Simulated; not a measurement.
# Molecular dynamics of GeH2F2 (part 1 of 3)

System: GeH2F2.
Method: RKS r2SCAN/def2-SVPD.

It belongs to a series of runs on one base structure; here: dynamics from the highest image of the converged band. Figures and captions count atoms from 1; the log counts them from 0 in places.

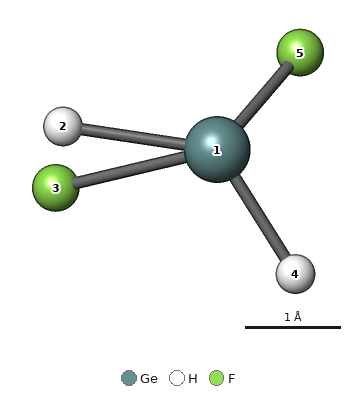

Figure 1. The starting structure (ball-and-stick view, seen at a tilt; atoms are numbered from 1 in the order of the input). Sticks mark near contacts. Bond lengths as drawn: F–Ge 1.76 to 2.04 Å and Ge–H 1.55 to 1.64 Å.

## Input
```yaml
crystal:
  periodic: [false, false, false]
  atoms:
    - { symbol: Ge, position_ang: [-0.263023, 0.103359, 0.355203] }
    - { symbol: H, position_ang: [0.987504, -0.073596, 1.405969] }
    - { symbol: F, position_ang: [1.769957, -0.016001, 0.385374] }
    - { symbol: H, position_ang: [-0.555363, 1.210044, -0.692214] }
    - { symbol: F, position_ang: [-0.684376, -1.329905, -0.566431] }
basis:
  gaussian: { orbitals: def2-SVPD }
hamiltonian:
  xc: r2scan
md:
  timestep: 0.5
  n_steps: 200
  ensemble: nve
  temperature: 300.0
  initial_velocities: maxwell_boltzmann
  seed: 11236
```

Run on 2 threads of Arm Neoverse V1, 24 GiB of memory available, shared host.

Launch command:
```bash
dft run input.yaml --threads 2 --pin off --max-ram 3072MiB --backend cpu --events-out ev --progress --plain --runs-dir out
```

## Log
```
Engine: dft, aarch64-unknown-linux-gnu
Functional definition: r2SCAN
  parameter k0 = 0.174
  parameter k1 = 0.065
  parameter a1 = 4.9479
  exchange = r2scan_x(k0 = k0, k1 = k1, a1 = a1)
  correlation = r2scan_c
907 factors; their error is unknown
mean field evaluation 1: about -61966.3100 eV, gradient 5.1e1 eV
mean field evaluation 2: about -61931.3041 eV, gradient 1.5e2 eV
mean field evaluation 4: about -61970.0981 eV, gradient 1.4e1 eV
mean field evaluation 8: about -61970.4847 eV, gradient 1.5e-1 eV
mean field evaluation 16: about -61970.4546 eV, gradient 3.0e-5 eV
mean field -61970.45462383 eV, -2277.3722023428 hartree, gradient 3.0e-5 eV, S^2 0.000000; 0 other end points of the search recorded, 0 dependent functions left out
the calculation of the forces begins
reference -61970.45463595 eV, -2277.3722027884 hartree; 26, 26 occupied and 74, 74 virtual orbitals, 907 factors
md step     0: t =     0.00 fs  T =   300.0 K  F+E_penalty+E_count = -61970.45462383 eV  E_kin = 0.116334 eV  conserved = -61970.33828983 eV  (27 SCF iters)
these checks for a lower state are left out or cut short: starts, cluster_reference, orbital_swaps, neighbouring_geometries, increment
907 factors; their error is unknown
mean field -61970.45382616 eV, -2277.3721730292 hartree, gradient 7.8e-6 eV, S^2 0.000000; 0 other end points of the search recorded, 0 dependent functions left out
the calculation of the forces begins
reference -61970.45383829 eV, -2277.3721734750 hartree; 26, 26 occupied and 74, 74 virtual orbitals, 907 factors
md step     1: t =     0.50 fs  T =   298.0 K  F+E_penalty+E_count = -61970.45382616 eV  E_kin = 0.115544 eV  conserved = -61970.33828216 eV  (32 SCF iters)
[... from here on the SCF iterations and repeated set-up lines of each step are left out, up to the last step ...]
md step     2: t =     1.00 fs  T =   292.2 K  F+E_penalty+E_count = -61970.45156190 eV  E_kin = 0.113301 eV  conserved = -61970.33826040 eV  (32 SCF iters)
md step     3: t =     1.50 fs  T =   283.5 K  F+E_penalty+E_count = -61970.44817197 eV  E_kin = 0.109943 eV  conserved = -61970.33822875 eV  (32 SCF iters)
md step     4: t =     2.00 fs  T =   273.3 K  F+E_penalty+E_count = -61970.44415722 eV  E_kin = 0.105965 eV  conserved = -61970.33819172 eV  (32 SCF iters)
md step     5: t =     2.50 fs  T =   262.9 K  F+E_penalty+E_count = -61970.44010756 eV  E_kin = 0.101954 eV  conserved = -61970.33815322 eV  (31 SCF iters)
md step     6: t =     3.00 fs  T =   254.1 K  F+E_penalty+E_count = -61970.43663581 eV  E_kin = 0.098518 eV  conserved = -61970.33811736 eV  (31 SCF iters)
md step     7: t =     3.50 fs  T =   248.2 K  F+E_penalty+E_count = -61970.43431856 eV  E_kin = 0.096232 eV  conserved = -61970.33808653 eV  (31 SCF iters)
md step     8: t =     4.00 fs  T =   246.5 K  F+E_penalty+E_count = -61970.43365452 eV  E_kin = 0.095591 eV  conserved = -61970.33806342 eV  (31 SCF iters)
md step     9: t =     4.50 fs  T =   250.1 K  F+E_penalty+E_count = -61970.43503137 eV  E_kin = 0.096984 eV  conserved = -61970.33804704 eV  (31 SCF iters)
md step    10: t =     5.00 fs  T =   259.6 K  F+E_penalty+E_count = -61970.43871647 eV  E_kin = 0.100678 eV  conserved = -61970.33803839 eV  (31 SCF iters)
md step    11: t =     5.50 fs  T =   275.5 K  F+E_penalty+E_count = -61970.44485116 eV  E_kin = 0.106815 eV  conserved = -61970.33803578 eV  (31 SCF iters)
md step    12: t =     6.00 fs  T =   297.7 K  F+E_penalty+E_count = -61970.45346712 eV  E_kin = 0.115429 eV  conserved = -61970.33803835 eV  (31 SCF iters)
md step    13: t =     6.50 fs  T =   326.1 K  F+E_penalty+E_count = -61970.46451236 eV  E_kin = 0.126467 eV  conserved = -61970.33804530 eV  (31 SCF iters)
md step    14: t =     7.00 fs  T =   360.6 K  F+E_penalty+E_count = -61970.47788798 eV  E_kin = 0.139836 eV  conserved = -61970.33805210 eV  (31 SCF iters)
md step    15: t =     7.50 fs  T =   400.9 K  F+E_penalty+E_count = -61970.49350714 eV  E_kin = 0.155453 eV  conserved = -61970.33805463 eV  (31 SCF iters)
md step    16: t =     8.00 fs  T =   446.9 K  F+E_penalty+E_count = -61970.51136294 eV  E_kin = 0.173315 eV  conserved = -61970.33804803 eV  (31 SCF iters)
md step    17: t =     8.50 fs  T =   499.2 K  F+E_penalty+E_count = -61970.53160711 eV  E_kin = 0.193579 eV  conserved = -61970.33802767 eV  (29 SCF iters)
md step    18: t =     9.00 fs  T =   558.7 K  F+E_penalty+E_count = -61970.55462527 eV  E_kin = 0.216635 eV  conserved = -61970.33799029 eV  (31 SCF iters)
md step    19: t =     9.50 fs  T =   627.1 K  F+E_penalty+E_count = -61970.58109648 eV  E_kin = 0.243164 eV  conserved = -61970.33793288 eV  (31 SCF iters)
md step    20: t =    10.00 fs  T =   707.0 K  F+E_penalty+E_count = -61970.61203277 eV  E_kin = 0.274175 eV  conserved = -61970.33785729 eV  (31 SCF iters)
md step    21: t =    10.50 fs  T =   802.0 K  F+E_penalty+E_count = -61970.64875278 eV  E_kin = 0.310983 eV  conserved = -61970.33777014 eV  (31 SCF iters)
md step    22: t =    11.00 fs  T =   915.7 K  F+E_penalty+E_count = -61970.69278746 eV  E_kin = 0.355107 eV  conserved = -61970.33768078 eV  (31 SCF iters)
md step    23: t =    11.50 fs  T =  1052.4 K  F+E_penalty+E_count = -61970.74571861 eV  E_kin = 0.408112 eV  conserved = -61970.33760631 eV  (30 SCF iters)
md step    24: t =    12.00 fs  T =  1215.6 K  F+E_penalty+E_count = -61970.80894537 eV  E_kin = 0.471384 eV  conserved = -61970.33756130 eV  (30 SCF iters)
md step    25: t =    12.50 fs  T =  1407.7 K  F+E_penalty+E_count = -61970.88343408 eV  E_kin = 0.545870 eV  conserved = -61970.33756387 eV  (30 SCF iters)
md step    26: t =    13.00 fs  T =  1629.4 K  F+E_penalty+E_count = -61970.96947086 eV  E_kin = 0.631845 eV  conserved = -61970.33762581 eV  (30 SCF iters)
md step    27: t =    13.50 fs  T =  1879.3 K  F+E_penalty+E_count = -61971.06648834 eV  E_kin = 0.728740 eV  conserved = -61970.33774864 eV  (30 SCF iters)
md step    28: t =    14.00 fs  T =  2153.5 K  F+E_penalty+E_count = -61971.17301355 eV  E_kin = 0.835080 eV  conserved = -61970.33793343 eV  (31 SCF iters)
md step    29: t =    14.50 fs  T =  2446.1 K  F+E_penalty+E_count = -61971.28671209 eV  E_kin = 0.948546 eV  conserved = -61970.33816560 eV  (31 SCF iters)
md step    30: t =    15.00 fs  T =  2749.3 K  F+E_penalty+E_count = -61971.40454724 eV  E_kin = 1.066114 eV  conserved = -61970.33843290 eV  (31 SCF iters)
md step    31: t =    15.50 fs  T =  3054.1 K  F+E_penalty+E_count = -61971.52302224 eV  E_kin = 1.184311 eV  conserved = -61970.33871101 eV  (30 SCF iters)
md step    32: t =    16.00 fs  T =  3351.2 K  F+E_penalty+E_count = -61971.63850073 eV  E_kin = 1.299519 eV  conserved = -61970.33898203 eV  (30 SCF iters)
md step    33: t =    16.50 fs  T =  3631.6 K  F+E_penalty+E_count = -61971.74749800 eV  E_kin = 1.408274 eV  conserved = -61970.33922431 eV  (29 SCF iters)
md step    34: t =    17.00 fs  T =  3887.7 K  F+E_penalty+E_count = -61971.84698580 eV  E_kin = 1.507566 eV  conserved = -61970.33941973 eV  (29 SCF iters)
md step    35: t =    17.50 fs  T =  4113.3 K  F+E_penalty+E_count = -61971.93463839 eV  E_kin = 1.595074 eV  conserved = -61970.33956410 eV  (30 SCF iters)
md step    36: t =    18.00 fs  T =  4304.7 K  F+E_penalty+E_count = -61972.00892313 eV  E_kin = 1.669274 eV  conserved = -61970.33964896 eV  (30 SCF iters)
md step    37: t =    18.50 fs  T =  4460.0 K  F+E_penalty+E_count = -61972.06916589 eV  E_kin = 1.729485 eV  conserved = -61970.33968101 eV  (28 SCF iters)
md step    38: t =    19.00 fs  T =  4579.5 K  F+E_penalty+E_count = -61972.11548586 eV  E_kin = 1.775820 eV  conserved = -61970.33966539 eV  (29 SCF iters)
md step    39: t =    19.50 fs  T =  4665.1 K  F+E_penalty+E_count = -61972.14866013 eV  E_kin = 1.809047 eV  conserved = -61970.33961280 eV  (30 SCF iters)
md step    40: t =    20.00 fs  T =  4720.3 K  F+E_penalty+E_count = -61972.16996580 eV  E_kin = 1.830433 eV  conserved = -61970.33953304 eV  (30 SCF iters)
md step    41: t =    20.50 fs  T =  4749.0 K  F+E_penalty+E_count = -61972.18100967 eV  E_kin = 1.841571 eV  conserved = -61970.33943883 eV  (29 SCF iters)
md step    42: t =    21.00 fs  T =  4755.8 K  F+E_penalty+E_count = -61972.18354630 eV  E_kin = 1.844206 eV  conserved = -61970.33934008 eV  (30 SCF iters)
md step    43: t =    21.50 fs  T =  4745.2 K  F+E_penalty+E_count = -61972.17932043 eV  E_kin = 1.840075 eV  conserved = -61970.33924560 eV  (30 SCF iters)
md step    44: t =    22.00 fs  T =  4721.2 K  F+E_penalty+E_count = -61972.16994337 eV  E_kin = 1.830782 eV  conserved = -61970.33916147 eV  (31 SCF iters)
md step    45: t =    22.50 fs  T =  4687.5 K  F+E_penalty+E_count = -61972.15681302 eV  E_kin = 1.817723 eV  conserved = -61970.33909041 eV  (31 SCF iters)
md step    46: t =    23.00 fs  T =  4647.1 K  F+E_penalty+E_count = -61972.14108175 eV  E_kin = 1.802050 eV  conserved = -61970.33903144 eV  (31 SCF iters)
md step    47: t =    23.50 fs  T =  4602.3 K  F+E_penalty+E_count = -61972.12366745 eV  E_kin = 1.784683 eV  conserved = -61970.33898467 eV  (31 SCF iters)
md step    48: t =    24.00 fs  T =  4555.0 K  F+E_penalty+E_count = -61972.10527884 eV  E_kin = 1.766333 eV  conserved = -61970.33894616 eV  (31 SCF iters)
md step    49: t =    24.50 fs  T =  4506.6 K  F+E_penalty+E_count = -61972.08647608 eV  E_kin = 1.747564 eV  conserved = -61970.33891230 eV  (31 SCF iters)
md step    50: t =    25.00 fs  T =  4458.3 K  F+E_penalty+E_count = -61972.06772883 eV  E_kin = 1.728847 eV  conserved = -61970.33888153 eV  (31 SCF iters)
md step    51: t =    25.50 fs  T =  4411.2 K  F+E_penalty+E_count = -61972.04944665 eV  E_kin = 1.710594 eV  conserved = -61970.33885290 eV  (32 SCF iters)
md step    52: t =    26.00 fs  T =  4366.3 K  F+E_penalty+E_count = -61972.03199058 eV  E_kin = 1.693162 eV  conserved = -61970.33882865 eV  (32 SCF iters)
md step    53: t =    26.50 fs  T =  4324.2 K  F+E_penalty+E_count = -61972.01564031 eV  E_kin = 1.676826 eV  conserved = -61970.33881423 eV  (31 SCF iters)
md step    54: t =    27.00 fs  T =  4285.1 K  F+E_penalty+E_count = -61972.00051192 eV  E_kin = 1.661695 eV  conserved = -61970.33881688 eV  (29 SCF iters)
md step    55: t =    27.50 fs  T =  4248.8 K  F+E_penalty+E_count = -61971.98644194 eV  E_kin = 1.647595 eV  conserved = -61970.33884686 eV  (31 SCF iters)
md step    56: t =    28.00 fs  T =  4213.5 K  F+E_penalty+E_count = -61971.97284086 eV  E_kin = 1.633928 eV  conserved = -61970.33891303 eV  (28 SCF iters)
md step    57: t =    28.50 fs  T =  4176.5 K  F+E_penalty+E_count = -61971.95857872 eV  E_kin = 1.619562 eV  conserved = -61970.33901658 eV  (29 SCF iters)
md step    58: t =    29.00 fs  T =  4133.3 K  F+E_penalty+E_count = -61971.94196130 eV  E_kin = 1.602807 eV  conserved = -61970.33915470 eV  (29 SCF iters)
md step    59: t =    29.50 fs  T =  4078.3 K  F+E_penalty+E_count = -61971.92078348 eV  E_kin = 1.581466 eV  conserved = -61970.33931796 eV  (27 SCF iters)
md step    60: t =    30.00 fs  T =  4004.9 K  F+E_penalty+E_count = -61971.89249415 eV  E_kin = 1.553006 eV  conserved = -61970.33948774 eV  (27 SCF iters)
md step    61: t =    30.50 fs  T =  3906.5 K  F+E_penalty+E_count = -61971.85448549 eV  E_kin = 1.514844 eV  conserved = -61970.33964150 eV  (30 SCF iters)
md step    62: t =    31.00 fs  T =  3777.1 K  F+E_penalty+E_count = -61971.80445412 eV  E_kin = 1.464699 eV  conserved = -61970.33975489 eV  (30 SCF iters)
md step    63: t =    31.50 fs  T =  3612.9 K  F+E_penalty+E_count = -61971.74081695 eV  E_kin = 1.401020 eV  conserved = -61970.33979647 eV  (30 SCF iters)
md step    64: t =    32.00 fs  T =  3412.9 K  F+E_penalty+E_count = -61971.66317493 eV  E_kin = 1.323435 eV  conserved = -61970.33973991 eV  (29 SCF iters)
md step    65: t =    32.50 fs  T =  3180.0 K  F+E_penalty+E_count = -61971.57270174 eV  E_kin = 1.233131 eV  conserved = -61970.33957075 eV  (30 SCF iters)
md step    66: t =    33.00 fs  T =  2921.9 K  F+E_penalty+E_count = -61971.47233412 eV  E_kin = 1.133036 eV  conserved = -61970.33929780 eV  (29 SCF iters)
md step    67: t =    33.50 fs  T =  2650.1 K  F+E_penalty+E_count = -61971.36662372 eV  E_kin = 1.027670 eV  conserved = -61970.33895326 eV  (30 SCF iters)
md step    68: t =    34.00 fs  T =  2379.2 K  F+E_penalty+E_count = -61971.26121174 eV  E_kin = 0.922618 eV  conserved = -61970.33859354 eV  (30 SCF iters)
md step    69: t =    34.50 fs  T =  2124.1 K  F+E_penalty+E_count = -61971.16196155 eV  E_kin = 0.823681 eV  conserved = -61970.33828024 eV  (30 SCF iters)
md step    70: t =    35.00 fs  T =  1897.7 K  F+E_penalty+E_count = -61971.07396214 eV  E_kin = 0.735892 eV  conserved = -61970.33806984 eV  (29 SCF iters)
md step    71: t =    35.50 fs  T =  1708.9 K  F+E_penalty+E_count = -61971.00067327 eV  E_kin = 0.662686 eV  conserved = -61970.33798700 eV  (28 SCF iters)
md step    72: t =    36.00 fs  T =  1561.5 K  F+E_penalty+E_count = -61970.94352949 eV  E_kin = 0.605509 eV  conserved = -61970.33802015 eV  (28 SCF iters)
md step    73: t =    36.50 fs  T =  1454.4 K  F+E_penalty+E_count = -61970.90210651 eV  E_kin = 0.563979 eV  conserved = -61970.33812787 eV  (29 SCF iters)
md step    74: t =    37.00 fs  T =  1383.5 K  F+E_penalty+E_count = -61970.87474223 eV  E_kin = 0.536483 eV  conserved = -61970.33825899 eV  (29 SCF iters)
md step    75: t =    37.50 fs  T =  1343.4 K  F+E_penalty+E_count = -61970.85932490 eV  E_kin = 0.520953 eV  conserved = -61970.33837148 eV  (29 SCF iters)
md step    76: t =    38.00 fs  T =  1329.4 K  F+E_penalty+E_count = -61970.85396308 eV  E_kin = 0.515521 eV  conserved = -61970.33844228 eV  (27 SCF iters)
md step    77: t =    38.50 fs  T =  1338.1 K  F+E_penalty+E_count = -61970.85737111 eV  E_kin = 0.518902 eV  conserved = -61970.33846864 eV  (29 SCF iters)
md step    78: t =    39.00 fs  T =  1368.0 K  F+E_penalty+E_count = -61970.86894578 eV  E_kin = 0.530484 eV  conserved = -61970.33846195 eV  (29 SCF iters)
md step    79: t =    39.50 fs  T =  1418.8 K  F+E_penalty+E_count = -61970.88862296 eV  E_kin = 0.550184 eV  conserved = -61970.33843888 eV  (29 SCF iters)
md step    80: t =    40.00 fs  T =  1491.1 K  F+E_penalty+E_count = -61970.91663457 eV  E_kin = 0.578219 eV  conserved = -61970.33841511 eV  (29 SCF iters)
md step    81: t =    40.50 fs  T =  1585.6 K  F+E_penalty+E_count = -61970.95326611 eV  E_kin = 0.614862 eV  conserved = -61970.33840394 eV  (29 SCF iters)
md step    82: t =    41.00 fs  T =  1702.7 K  F+E_penalty+E_count = -61970.99867003 eV  E_kin = 0.660264 eV  conserved = -61970.33840579 eV  (29 SCF iters)
md step    83: t =    41.50 fs  T =  1842.2 K  F+E_penalty+E_count = -61971.05279301 eV  E_kin = 0.714368 eV  conserved = -61970.33842480 eV  (28 SCF iters)
md step    84: t =    42.00 fs  T =  2003.4 K  F+E_penalty+E_count = -61971.11534819 eV  E_kin = 0.776892 eV  conserved = -61970.33845626 eV  (28 SCF iters)
md step    85: t =    42.50 fs  T =  2185.2 K  F+E_penalty+E_count = -61971.18586100 eV  E_kin = 0.847365 eV  conserved = -61970.33849594 eV  (29 SCF iters)
md step    86: t =    43.00 fs  T =  2385.9 K  F+E_penalty+E_count = -61971.26373306 eV  E_kin = 0.925196 eV  conserved = -61970.33853734 eV  (29 SCF iters)
md step    87: t =    43.50 fs  T =  2603.9 K  F+E_penalty+E_count = -61971.34831886 eV  E_kin = 1.009741 eV  conserved = -61970.33857819 eV  (29 SCF iters)
md step    88: t =    44.00 fs  T =  2837.6 K  F+E_penalty+E_count = -61971.43896618 eV  E_kin = 1.100348 eV  conserved = -61970.33861794 eV  (29 SCF iters)
md step    89: t =    44.50 fs  T =  3085.1 K  F+E_penalty+E_count = -61971.53501163 eV  E_kin = 1.196352 eV  conserved = -61970.33865960 eV  (29 SCF iters)
md step    90: t =    45.00 fs  T =  3344.7 K  F+E_penalty+E_count = -61971.63571562 eV  E_kin = 1.297006 eV  conserved = -61970.33870986 eV  (28 SCF iters)
md step    91: t =    45.50 fs  T =  3613.8 K  F+E_penalty+E_count = -61971.74013367 eV  E_kin = 1.401354 eV  conserved = -61970.33878000 eV  (29 SCF iters)
md step    92: t =    46.00 fs  T =  3888.9 K  F+E_penalty+E_count = -61971.84692944 eV  E_kin = 1.508046 eV  conserved = -61970.33888333 eV  (29 SCF iters)
md step    93: t =    46.50 fs  T =  4165.1 K  F+E_penalty+E_count = -61971.95417319 eV  E_kin = 1.615145 eV  conserved = -61970.33902827 eV  (30 SCF iters)
md step    94: t =    47.00 fs  T =  4435.5 K  F+E_penalty+E_count = -61972.05922579 eV  E_kin = 1.720016 eV  conserved = -61970.33920969 eV  (29 SCF iters)
md step    95: t =    47.50 fs  T =  4691.9 K  F+E_penalty+E_count = -61972.15881835 eV  E_kin = 1.819411 eV  conserved = -61970.33940752 eV  (26 SCF iters)
md step    96: t =    48.00 fs  T =  4924.8 K  F+E_penalty+E_count = -61972.24934456 eV  E_kin = 1.909746 eV  conserved = -61970.33959810 eV  (29 SCF iters)
md step    97: t =    48.50 fs  T =  5125.4 K  F+E_penalty+E_count = -61972.32727596 eV  E_kin = 1.987526 eV  conserved = -61970.33975024 eV  (29 SCF iters)
md step    98: t =    49.00 fs  T =  5286.0 K  F+E_penalty+E_count = -61972.38965104 eV  E_kin = 2.049814 eV  conserved = -61970.33983752 eV  (29 SCF iters)
md step    99: t =    49.50 fs  T =  5401.6 K  F+E_penalty+E_count = -61972.43449564 eV  E_kin = 2.094648 eV  conserved = -61970.33984813 eV  (29 SCF iters)
md step   100: t =    50.00 fs  T =  5470.3 K  F+E_penalty+E_count = -61972.46104003 eV  E_kin = 2.121255 eV  conserved = -61970.33978536 eV  (29 SCF iters)
md step   101: t =    50.50 fs  T =  5492.9 K  F+E_penalty+E_count = -61972.46970782 eV  E_kin = 2.130043 eV  conserved = -61970.33966468 eV  (28 SCF iters)
md step   102: t =    51.00 fs  T =  5473.1 K  F+E_penalty+E_count = -61972.46189350 eV  E_kin = 2.122377 eV  conserved = -61970.33951658 eV  (28 SCF iters)
md step   103: t =    51.50 fs  T =  5415.9 K  F+E_penalty+E_count = -61972.43955191 eV  E_kin = 2.100183 eV  conserved = -61970.33936925 eV  (28 SCF iters)
md step   104: t =    52.00 fs  T =  5326.6 K  F+E_penalty+E_count = -61972.40479559 eV  E_kin = 2.065558 eV  conserved = -61970.33923755 eV  (29 SCF iters)
md step   105: t =    52.50 fs  T =  5210.5 K  F+E_penalty+E_count = -61972.35964769 eV  E_kin = 2.020521 eV  conserved = -61970.33912641 eV  (29 SCF iters)
md step   106: t =    53.00 fs  T =  5072.2 K  F+E_penalty+E_count = -61972.30593320 eV  E_kin = 1.966897 eV  conserved = -61970.33903590 eV  (28 SCF iters)
md step   107: t =    53.50 fs  T =  4916.0 K  F+E_penalty+E_count = -61972.24526604 eV  E_kin = 1.906310 eV  conserved = -61970.33895586 eV  (28 SCF iters)
```

Cost: the r2SCAN/def2-SVPD dynamics run behind this (5 atoms in its input) took 8.1 min of wall time on 2 threads of Arm Neoverse V1. The machine was shared, and the program was a development build.
